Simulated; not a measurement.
# Single-point calculation, with input and output: KCo₂As₂

- system: KCo₂As₂ (5 atoms in the cell)
- method: DFT PBE, scalar-relativistic, plane waves, PAW, no spin polarisation

The structure was built on a prototype by a generator; it need not be a known phase. Figures and captions count atoms from 1; the log counts them from 0 in places.

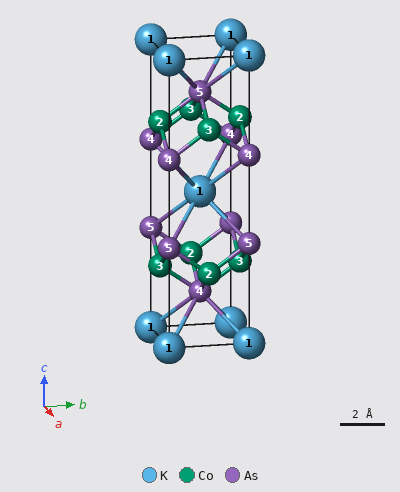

The structure as given in the input (ball-and-stick view of the cell 2 times as large as that of the calculation, set on its symmetry axes, seen slightly off an axis; atoms are numbered from 1 in the order of the input). Near neighbours in the crystal (not all of them lie inside the picture): K has 8 As at 3.41 Å; Co has 4 As at 2.31 Å; As has 4 Co at 2.31 Å and 4 K at 3.41 Å.

The input
```yaml
crystal:
  lattice:
    - [-1.8922222348, 1.8922222348, 6.8791072876]
    - [1.8922222348, -1.8922222348, 6.8791072876]
    - [1.8922222348, 1.8922222348, -6.8791072876]
  atoms:
    - { symbol: K, position: [0.0, 0.0, 0.0] }
    - { symbol: Co, position: [0.75, 0.25, 0.5] }
    - { symbol: Co, position: [0.25, 0.75, 0.5] }
    - { symbol: As, position: [0.6535212989, 0.6535212989, 0.0] }
    - { symbol: As, position: [0.3464787011, 0.3464787011, 0.0] }
basis:
  ecutwfc: 420
kpoints:
  mp_grid: { grid: [14, 14, 14] }
  band_path:
    path:
      - [0.0, 0.0, 0.0]
      - [0.0, 0.0, 0.5]
      - [0.25, 0.25, 0.25]
      - [0.0, 0.5, 0.0]
      - [0.5, 0.5, -0.5]
      - [0.2689156002, 0.7310843998, -0.2689156002]
      - [-0.2689156002, 0.2689156002, 0.2689156002]
      - [-0.0378312004, 0.0378312004, 0.5]
      - [0.5, 0.5, -0.0378312004]
    npoints: 1
hamiltonian:
  xc: pbe
scf:
  occupations: { method: gaussian, width: 0.1 }
  n_extra_bands: 5
output:
  forces: true
  stress: true
  eigenvalues: true
  write_density: true
  write_potential: true
  elf: true
  volumetric_format: npy
```

Hardware: 2 threads of AMD EPYC (Zen 3), 189 GiB of memory available, shared host.

Launch command:
```bash
dft run input.yaml --threads 2 --pin off --max-ram 5120MiB --backend cpu --events-out ev --progress --plain --runs-dir out
```

Log
```
basis.fft_grid_basis auto: the FFT boxes are laid along the combinations [[1, -1, 0], [0, 1, 0], [1, 0, 1]] of the cell's own vectors, 5.352, 7.381 and 3.784 Å long. The dense box has 36×50×27 points. Along the cell's own vectors, as sized, it would have 50×50×50, 2.57 times as many. Of the 16 symmetry operations that the crystal satisfies within crystal.symmetry.tolerance (time reversal apart; of a slab, those that keep its plane) the dense box along the cell's own vectors carries 16, and the one as laid loses 14 of those. basis.fft_grid_basis: typed keeps the cell's own vectors: state it where this run's energies or levels are differenced outside the engine with another run's, or held beside a run that keeps those vectors. Those combinations have planes normal to reciprocal vector 3, as the cell's own vectors have. Each planar average written beside output.write_density, output.write_potential has a row for each plane of the box: 27. The volumetric files lie along those combinations, not along the cell's own vectors: a cube or XSF file states them, and fields.json those of NumPy files.
scf.n_extra_bands = 5 over 37 filled bands (N_el = 73.0): the run solves 42 bands
Engine: dft, x86_64-unknown-linux-gnu
Pseudopotentials: kind: paw
Pseudopotential: K, paw, valence charge 9, recommended cutoff 420 eV (normal), K.paw
Pseudopotential: Co, paw, valence charge 17, recommended cutoff 420 eV (normal), Co.paw
Pseudopotential: As, paw, valence charge 15, recommended cutoff 420 eV (normal), As.paw
Functional definition: PBE
  parameter kappa = 0.804
  parameter beta = 0.06672455060314922
  exchange = pbe_x(kappa = kappa, mu = beta*pi^2/3)
  correlation = pbe_c(beta = beta)
Crystal: 5 atoms, lattice volume = 98.523 Å³
Basis set: ecut = 420 eV, 1899 PW (Γ), FFT grids on a1−a2, a2, a1+a3, exchange–correlation on 72×100×54 points (8 copies of the dense FFT grid, shifted against one another)
Bands: 42, of which v1, the nominal top of the filled ones, is band 37 counted from 1 (36 counted from 0)
Symmetry: 16 space group operations
Space group: I4/mmm (ITA 139), of the structure as read, at distance tolerance 4.6e-5 Å
k-points: 244 of 2744
Non-local potential: K, projectors of the file, l = 0: 3, l = 1: 2, l = 2: 2
Non-local potential: Co, projectors of the file, l = 0: 3, l = 1: 2, l = 2: 3, l = 3: 1
Non-local potential: As, projectors of the file, l = 0: 2, l = 1: 2, l = 2: 3, l = 3: 1
PAW form: soft (Blöchl's): semilocal exchange-correlation on the pseudo side does not see the compensation charge
PAW one-centre angular grid: K, 110 points (default); XC on 64 Gauss nodes
PAW one-centre angular grid: Co, 590 points (default); XC on 64 Gauss nodes
PAW one-centre angular grid: As, 590 points (default); XC on 64 Gauss nodes
Initial density: superposition of atomic densities (neutral atoms: chi_scale 0, normalization atom), corrected by the library's trained network
Initial wavefunctions: pseudopotential atomic-orbital guess
Functional: x = pbe(κ = 0.804, μ = 0.2195149727645171), c = pbe(β = 0.06672455060314922)
SCF iter   1: F=—  HF=-21504.366852 eV  |F-HF|=—  |Δ(HF+E_count)|=         —  Δρ=3.19e-3  dr2=5.77e-3  ethr=1.77e-3  ⟨swp⟩=6.4  Hψ=37546  notcnv=0
preconditioner: auto → LDOS  [metal: Δε(μ)=0.004 eV  Ē_g=7.808 eV  σ=0.100 eV  W_gap=0.02  n_scr=32 (ndim 8)  ℏωp=22.1 eV  f_vac=0.070  D(μ)=2.00/eV (n_scr^D=12)  β→1.0]
SCF iter   2: F=—  HF=-21504.368544 eV  |F-HF|=—  |Δ(HF+E_count)|=   1.69e-3  Δρ=4.24e-3  dr2=1.09e-2  ethr=7.90e-6  ⟨swp⟩=2.0  Hψ=20984  notcnv=0
SCF iter   3: F=—  HF=-21504.367445 eV  |F-HF|=—  |Δ(HF+E_count)|=   1.10e-3  Δρ=1.91e-3  dr2=2.11e-3  ethr=7.90e-6  ⟨swp⟩=2.2  Hψ=18841  notcnv=0
SCF iter   4: F=—  HF=-21504.367141 eV  |F-HF|=—  |Δ(HF+E_count)|=   3.04e-4  Δρ=3.31e-4  dr2=5.93e-5  ethr=2.88e-6  ⟨swp⟩=2.0  Hψ=12927  notcnv=0
SCF iter   5: F=—  HF=-21504.367134 eV  |F-HF|=—  |Δ(HF+E_count)|=   7.04e-6  Δρ=4.22e-5  dr2=1.15e-6  ethr=8.13e-8  ⟨swp⟩=2.0  Hψ=12612  notcnv=0
SCF iter   6: F=-21504.367134 eV  HF=-21504.367134 eV  |F-HF|=7.29e-8  |Δ(HF+E_count)|=   1.62e-7  Δρ=9.50e-6  dr2=8.75e-8  ethr=1.37e-10  ⟨swp⟩=8.9  Hψ=76667  notcnv=0
SCF 1 converged in 6 iterations: F = -21504.367134 eV  dr2 = 8.75e-8
  greatest PAW one-centre occupation: 1.000 electrons in one spin orbital (limit 2), on the Co atom at site 2 (counted from 0), in its partial waves of l = 1
NSCF: frozen V_eff on 9 k-points
SCF converged after 6 iterations
Free energy (F): -21504.367134 eV
Harris-Foulkes:  -21504.367134 eV  (|F-HF|=7.29e-8)
Internal energy: -21504.357077 eV  (E = F + TS)
E sigma→0 (E₀):  -21504.362106 eV
Entropy (-TS):   -0.010057 eV (-2.011 meV/atom)
Fermi energy:    10.525468 eV
--- Per-component energies (eV) ---
  E_band       = -1285.183287
  E_kinetic    = 1372.943227
  E_local      = -15221.145619  (includes V_loc(G=0)·N_el)
  E_nonlocal   = -413.256278
  E_hartree    = 7131.644146
  E_xc         = -612.494017
  E_vxc        = -735.071572  (∫ρ·V_xc dr)
  E_paw        = -7487.965069  (= ΣΔE_a)
  E_vpaw       = -551.973601  (= ΣTr[D̂ρ^β])
  E_aug_tail   = 0.000192  (compensation charges beyond the density's cutoff)
  E_ewald      = -6274.083659
  E_smearing   = -0.010057  (= −TS)
  E_closure    = -0.000000  (closes the sum)
  Σ components = -21504.367134   (vs F -21504.367134, Δ=0.00e0)
--- Forces (eV/Å), atoms counted from 1 ---
  atom   1  K      0.00000000     0.00000000     0.00000000
  atom   2  Co    -0.00000000    -0.00000000     0.00000000
  atom   3  Co     0.00000000     0.00000000     0.00000000
  atom   4  As    -0.00000000     0.00000000    -0.00108066
  atom   5  As    -0.00000000     0.00000000     0.00108066
  max |Σ_I F_I| component: 8.67e-19 eV/Å
--- Stress (GPa, compression-positive) ---
       -0.009450       0.000000      -0.000000
        0.000000      -0.009450      -0.000000
        0.000000       0.000000       0.015976
  P = ⅓ Tr σ = -0.0010 GPa (-0.010 kbar)
--- Band table (eV; the first three rows and the last of 244) ---
  k-point 0: bands = ["-84.5124", "-84.4977", "-47.9197", "-47.9197", "-47.8441", "-47.8441", "-47.6962", "-47.6795", "-25.1135", "-25.1112", "-25.0984", "-25.0982", "-25.0982", "-25.0975", "-25.0975", "-25.0971", "-25.0794", "-25.0794", "-20.5647", "-4.1207", "-3.9823", "-3.9823", "-2.1540", "-0.5250", "5.3105", "6.2545", "6.8892", "6.8892", "7.4852", "7.9629", "7.9629", "9.1828", "9.2256", "9.6798", "10.1419", "10.1419", "10.3106", "12.2662", "13.0649", "13.0649", "13.5113", "13.8523"]
  k-point 1: bands = ["-84.5121", "-84.4981", "-47.9202", "-47.9156", "-47.8483", "-47.8438", "-47.6957", "-47.6799", "-25.1133", "-25.1111", "-25.0984", "-25.0983", "-25.0982", "-25.0976", "-25.0975", "-25.0971", "-25.0793", "-25.0793", "-20.5625", "-4.1110", "-4.0046", "-3.9950", "-2.0723", "-0.5180", "5.3974", "6.2951", "6.7695", "6.9154", "7.5430", "7.7552", "7.9313", "9.1769", "9.2388", "9.6295", "9.8547", "9.9798", "10.5253", "12.2551", "12.4886", "12.5431", "14.1964", "14.3953"]
  k-point 2: bands = ["-84.5111", "-84.4991", "-47.9215", "-47.9042", "-47.8602", "-47.8428", "-47.6945", "-47.6810", "-25.1126", "-25.1108", "-25.0987", "-25.0986", "-25.0982", "-25.0980", "-25.0975", "-25.0973", "-25.0791", "-25.0791", "-20.5562", "-4.0849", "-4.0595", "-4.0303", "-1.8426", "-0.4957", "5.6205", "6.4172", "6.5010", "6.9887", "7.2217", "7.6775", "7.8488", "9.1435", "9.2509", "9.4973", "9.5469", "9.6134", "10.6736", "11.8306", "11.9395", "12.1650", "14.9132", "15.1254"]
  k-point 243: bands = ["-84.5124", "-84.4978", "-47.9197", "-47.9197", "-47.8441", "-47.8441", "-47.6962", "-47.6795", "-25.1135", "-25.1112", "-25.0984", "-25.0983", "-25.0983", "-25.0974", "-25.0974", "-25.0971", "-25.0797", "-25.0791", "-20.5647", "-4.1623", "-3.9823", "-3.9823", "-1.9379", "-0.7688", "5.7949", "5.9765", "6.8737", "6.8737", "7.4854", "7.9777", "7.9777", "9.1602", "9.6800", "9.9226", "10.1581", "10.1748", "10.1748", "10.3106", "13.0006", "13.0006", "14.0062", "14.3935"]
```

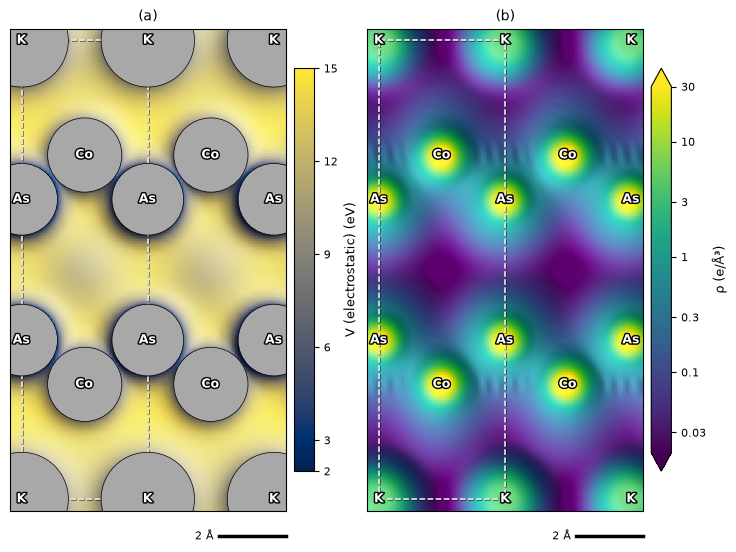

(a) electrostatic potential energy of an electron; (b) valence electron density on the (100) plane of the conventional cell. Grey discs, where drawn, cover atomic cores. Atoms in the plane: K, Co and As. Co–As (2.31 Å): ρ at the midpoint is about 0.55 e/Å³. Away from the nuclei the density in this plane falls to 0.02 e/Å³ at its lowest. Outside the cores the potential energy rises away from the atoms and is highest about 2.1 Å from the nearest atoms; outside the discs it spans about 12 eV, and its zero is arbitrary. The fields are those of the smooth PAW valence density.

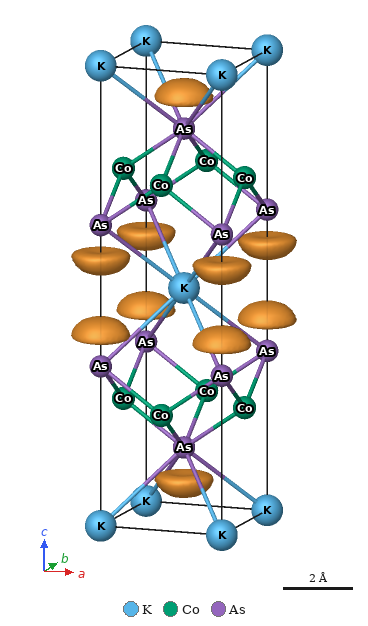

Isosurface of the ELF at 0.75 (orange), seen slightly off an axis. Only the valence region is drawn (cores and ρ < 0.01 e/Å³ removed). Sticks mark near contacts. The outline is the cell set on symmetry axes. Along the contacts the grid gives the following. Co–As (2.31 Å): the ELF is about 0.45 at the midpoint. K–As (3.41 Å): the ELF peaks at about 0.70 in the valence shell of As, 1.2 Å from its nucleus, and drops to about 0.05 between the two atoms (a polar contact without a shared pair, in a metal).

Summary

```json
{"quantity": "outcome", "value": "converged"}
{"quantity": "space group (tolerance 0.01 Å)", "value": "I4/mmm (139)"}
{"quantity": "electrons treated", "value": "73"}
{"quantity": "free energy", "value": "−21504.3671 eV"}
{"quantity": "Fermi energy", "value": "10.525 eV"}
{"quantity": "gap on the k-point mesh", "value": "none (metallic)"}
{"quantity": "pressure", "value": "0.00 GPa"}
{"quantity": "largest force (length of the vector)", "value": "0.001 eV/Å"}
{"quantity": "wall time", "value": "80 s (CPU time 2.5 min)"}
{"quantity": "peak memory", "value": "0.9 GiB"}
```

Notes

The run has no spin polarisation, so a magnetic state may lie lower.
